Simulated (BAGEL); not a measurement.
# CH4F2NSi (SMILES [CH2][Si](N)(F)F) at UHF/def2-SVP (density fitting with qzvpp-jkfit)

What is the vertical ionisation energy of CH4F2NSi at UHF/def2-SVP (density fitting with qzvpp-jkfit)? 

The results are computed with BAGEL 1.2.2.

**1. The molecule**

The species is CH4F2NSi (9 atoms), meant as a doublet with charge 0. As SMILES, `[CH2][Si](N)(F)F`. The coordinates come from a PBE0-D4/def2-TZVP relaxation. This is one conformer, not always the lowest.

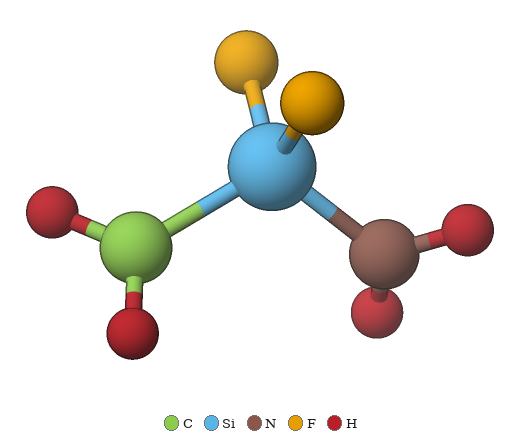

The structure, seen from a chosen angle (carbon green, silicon blue, nitrogen brown, fluorine amber, hydrogen red).

**2. A single-point energy at UHF/def2-SVP (density fitting with qzvpp-jkfit)**

Contents of hf.json:

```json
{ "bagel": [

{
  "title": "molecule",
  "basis": "svp",
  "df_basis": "qzvpp-jkfit",
  "angstrom": true,
  "geometry": [
    { "atom": "C", "xyz": [      -0.763100,       1.160900,      -0.667300 ] },
    { "atom": "Si", "xyz": [       0.513100,      -0.062600,      -0.222300 ] },
    { "atom": "N", "xyz": [       0.040900,      -1.027100,       1.079700 ] },
    { "atom": "F", "xyz": [       0.867500,      -0.865400,      -1.552600 ] },
    { "atom": "F", "xyz": [       1.891100,       0.605000,       0.209000 ] },
    { "atom": "H", "xyz": [      -1.341000,       1.694200,       0.079700 ] },
    { "atom": "H", "xyz": [      -0.975600,       1.430100,      -1.696400 ] },
    { "atom": "H", "xyz": [      -0.863600,      -1.465700,       1.112900 ] },
    { "atom": "H", "xyz": [       0.719500,      -1.515700,       1.640200 ] }
  ]
},

{
  "title": "uhf",
  "nopen": 1
},

{
  "title": "print",
  "file": "orbitals.molden",
  "orbitals": true
}

]}
```

Launch:

```sh
BAGEL_NUM_THREADS=1 BAGEL hf.json > hf.out
```

What it wrote:

```text
* using 1 threads per process

  ===============================================================
  ===============================================================

  *** Geometry ***

  { "atom" : "C", "xyz" : [     -1.442050,      2.193783,     -1.261014 ] },
  { "atom" : "Si", "xyz" : [      0.969618,     -0.118297,     -0.420086 ] },
  { "atom" : "N", "xyz" : [      0.077290,     -1.940938,      2.040337 ] },
  { "atom" : "F", "xyz" : [      1.639337,     -1.635369,     -2.933989 ] },
  { "atom" : "F", "xyz" : [      3.573661,      1.143284,      0.394953 ] },
  { "atom" : "H", "xyz" : [     -2.534123,      3.201574,      0.150611 ] },
  { "atom" : "H", "xyz" : [     -1.843617,      2.702497,     -3.205731 ] },
  { "atom" : "H", "xyz" : [     -1.631967,     -2.769772,      2.103076 ] },
  { "atom" : "H", "xyz" : [      1.359658,     -2.864258,      3.099529 ] },

  Number of auxiliary basis functions:      506

  Since a DF basis is specified, we compute 2- and 3-index integrals:
    o Being stored without compression. Storage requirement is 0.036 GB

  Number of basis functions:       94
  Number of electrons      :       49

    * METHOD: MOLECULE                             0.27

  *** Open-shell HF ***

  === Nuclear Repulsion ===
   250.6697114422

      * DIIS with orbital gradients will be used.

  === UHF iteration (svp) ===
      0       -581.98798945          0.03986271           0.18
      1       -582.18856429          0.02276151           0.17
      2       -582.24244423          0.01279775           0.17
      3       -582.26838697          0.00072833           0.17
      4       -582.26858829          0.00026563           0.18
      5       -582.26862857          0.00005880           0.17
      6       -582.26864331          0.00003117           0.17
      7       -582.26864919          0.00001548           0.17
      8       -582.26865276          0.00000444           0.17
      9       -582.26865306          0.00000163           0.17
     10       -582.26865308          0.00000084           0.17
     11       -582.26865308          0.00000034           0.16
     12       -582.26865308          0.00000017           0.16
     13       -582.26865308          0.00000006           0.16
     14       -582.26865308          0.00000002           0.16
     15       -582.26865308          0.00000001           0.17
    * SCF iteration converged.

    * S^2 (UHF) is 0.7588

    * Permanent dipole moment:
           (    0.954124,     0.240942,    -0.509160) a.u.

    * METHOD: UHF                                  2.92

    * METHOD: PRINT                                0.02

  ===============================================================
```

Wall time 3.6 s (1 thread of Arm Neoverse V1, shared host); peak memory 0.14 GiB.

**3. The singlet cation at the same level**

Contents of hf.json:

```json
{ "bagel" : [

{
  "title" : "molecule",
  "basis" : "svp",
  "df_basis" : "qzvpp-jkfit",
  "angstrom" : true,
  "geometry" : [
    { "atom" : "C", "xyz" : [      -0.763100,       1.160900,      -0.667300 ] },
    { "atom" : "Si", "xyz" : [       0.513100,      -0.062600,      -0.222300 ] },
    { "atom" : "N", "xyz" : [       0.040900,      -1.027100,       1.079700 ] },
    { "atom" : "F", "xyz" : [       0.867500,      -0.865400,      -1.552600 ] },
    { "atom" : "F", "xyz" : [       1.891100,       0.605000,       0.209000 ] },
    { "atom" : "H", "xyz" : [      -1.341000,       1.694200,       0.079700 ] },
    { "atom" : "H", "xyz" : [      -0.975600,       1.430100,      -1.696400 ] },
    { "atom" : "H", "xyz" : [      -0.863600,      -1.465700,       1.112900 ] },
    { "atom" : "H", "xyz" : [       0.719500,      -1.515700,       1.640200 ] }
  ]
},

{ "title" : "hf", "charge" : 1 },

{ "title" : "print", "file" : "orbitals.molden", "orbitals" : true }

]}
```

Launch:

```sh
BAGEL_NUM_THREADS=1 BAGEL hf.json > hf.out
```

What it wrote:

```text
* using 1 threads per process

  ===============================================================
  ===============================================================

  *** Geometry ***

  { "atom" : "C", "xyz" : [     -1.442050,      2.193783,     -1.261014 ] },
  { "atom" : "Si", "xyz" : [      0.969618,     -0.118297,     -0.420086 ] },
  { "atom" : "N", "xyz" : [      0.077290,     -1.940938,      2.040337 ] },
  { "atom" : "F", "xyz" : [      1.639337,     -1.635369,     -2.933989 ] },
  { "atom" : "F", "xyz" : [      3.573661,      1.143284,      0.394953 ] },
  { "atom" : "H", "xyz" : [     -2.534123,      3.201574,      0.150611 ] },
  { "atom" : "H", "xyz" : [     -1.843617,      2.702497,     -3.205731 ] },
  { "atom" : "H", "xyz" : [     -1.631967,     -2.769772,      2.103076 ] },
  { "atom" : "H", "xyz" : [      1.359658,     -2.864258,      3.099529 ] },

  Number of auxiliary basis functions:      506

  Since a DF basis is specified, we compute 2- and 3-index integrals:
    o Being stored without compression. Storage requirement is 0.036 GB

  Number of basis functions:       94
  Number of electrons      :       49

    * METHOD: MOLECULE                             0.27

  *** RHF ***

  === Nuclear Repulsion ===
   250.6697114422

      * DIIS with orbital gradients will be used.

  === RHF iteration (svp) ===
      0       -581.59026357          0.02184210           0.08
      1       -581.81025598          0.01322053           0.08
      2       -581.91249411          0.00129271           0.08
      3       -581.91391047          0.00043193           0.09
      4       -581.91403720          0.00011007           0.08
      5       -581.91404796          0.00002828           0.08
      6       -581.91404934          0.00001305           0.08
      7       -581.91404974          0.00000583           0.08
      8       -581.91404982          0.00000226           0.08
      9       -581.91404983          0.00000109           0.08
     10       -581.91404984          0.00000045           0.08
     11       -581.91404984          0.00000020           0.08
     12       -581.91404984          0.00000010           0.08
     13       -581.91404984          0.00000003           0.08
     14       -581.91404984          0.00000002           0.08
     15       -581.91404984          0.00000001           0.08
    * SCF iteration converged.

    * Permanent dipole moment:
           (    2.972606,    -1.583856,     0.077701) a.u.

    * METHOD: HF                                   1.51

    * METHOD: PRINT                                0.02

  ===============================================================
```

Wall time 1.9 s (1 thread of Arm Neoverse V1, shared host); peak memory 0.14 GiB.

**4. Outcome**

Level: UHF/def2-SVP (density fitting with qzvpp-jkfit).

| quantity | value |
| --- | --- |
| doublet CH4F2NSi: total energy | -582.26865 Eh |
| doublet CH4F2NSi: dipole moment | 2.82 D |
| doublet CH4F2NSi: ⟨S²⟩ | 0.759 |
| singlet cation: total energy | -581.91405 Eh |
| singlet cation: HOMO energy | -16.91 eV |
| singlet cation: LUMO energy | -8.18 eV |
| singlet cation: HOMO–LUMO gap | 8.73 eV |
| vertical ionisation energy (to the singlet cation) | 9.649 eV |

**Reading.** The vertical ionisation energy comes to 9.65 eV (223 kcal/mol). Only the singlet of the ionised species was computed; a triplet could lie lower.
